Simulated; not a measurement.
```yaml
atoms:
  - { symbol: Al, position_ang: [0.1199, -1.8524, -1.1179] }
  - { symbol: O, position_ang: [0.7419, -1.5669, 0.4339] }
  - { symbol: C, position_ang: [0.1545, 1.6151, 1.5360] }
  - { symbol: C, position_ang: [0.8899, 2.5004, 0.5814] }
  - { symbol: C, position_ang: [-1.3268, 1.5409, 1.3457] }
  - { symbol: C, position_ang: [0.7794, 0.9400, 2.4991] }
  - { symbol: H, position_ang: [0.7223, -0.7251, 0.8979] }
  - { symbol: C, position_ang: [0.3050, -3.6650, -1.8039] }
  - { symbol: C, position_ang: [-0.7484, -0.4218, -2.1336] }
  - { symbol: H, position_ang: [0.5293, 3.5314, 0.6587] }
  - { symbol: H, position_ang: [1.9643, 2.4955, 0.7676] }
  - { symbol: H, position_ang: [0.7147, 2.1878, -0.4531] }
  - { symbol: H, position_ang: [-1.5710, 1.2010, 0.3341] }
  - { symbol: H, position_ang: [-1.7784, 2.5321, 1.4583] }
  - { symbol: H, position_ang: [-1.7948, 0.8649, 2.0621] }
  - { symbol: H, position_ang: [0.2345, 0.3089, 3.1928] }
  - { symbol: H, position_ang: [1.8539, 1.0064, 2.6306] }
  - { symbol: H, position_ang: [-0.6545, -4.0637, -2.1488] }
  - { symbol: H, position_ang: [0.7051, -4.3470, -1.0506] }
  - { symbol: H, position_ang: [0.9775, -3.6917, -2.6682] }
  - { symbol: H, position_ang: [-0.7645, -0.6380, -3.2057] }
  - { symbol: H, position_ang: [-0.2621, 0.5483, -1.9961] }
  - { symbol: H, position_ang: [-1.7917, -0.3013, -1.8204] }
```

The product side of a reaction path; geometry: PBE0-D4/def2-TZVP.

Computed with an electronic-structure code, RKS PBE0-D4/def2-TZVPP.

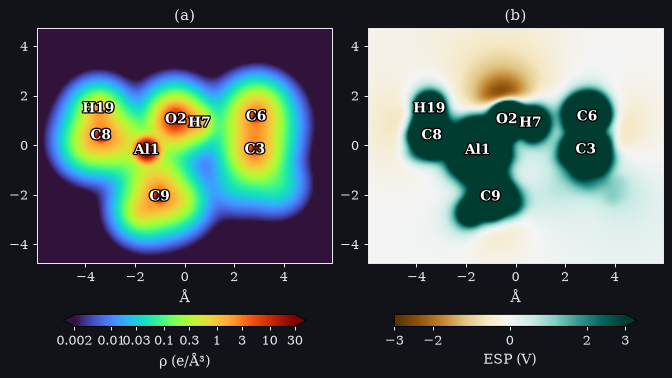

C2H7AlO···C4H8. (a) total electron density; (b) electrostatic potential on the plane of atoms Al1, O2 and H7.

### What does the map show?

- The plane passes through Al, O, C and H nuclei.
- C6···H7 (2.31 Å): the density falls to about 0.1 e/Å³ on the way.
- C–C (1.33 Å): ρ at the midpoint is about 2.4 e/Å³.
- Al–O (1.70 Å): ρ is about 0.9 e/Å³ halfway.
- C–Al (1.95 Å): ρ is about 0.73 e/Å³ halfway.
- O–H (0.96 Å): ρ is about 3.8 e/Å³ halfway.
- Outside the dense part of the complex the potential is most negative (−2.4 V) near O2.

Time and hardware: a run of the PBE0-D4/def2-TZVPP calculation behind this (23 atoms in its input) took 28 s (wall time) on one NVIDIA H100 GPU, with 5 threads of AMD EPYC 7R13. Command: `dft run in.yaml --threads 5 --pin off --events-out ev --progress --plain --max-ram 66560MiB --backend cuda --devices 0, --max-vram 37GiB`. The host and GPU were shared with other jobs. The program was a development build.
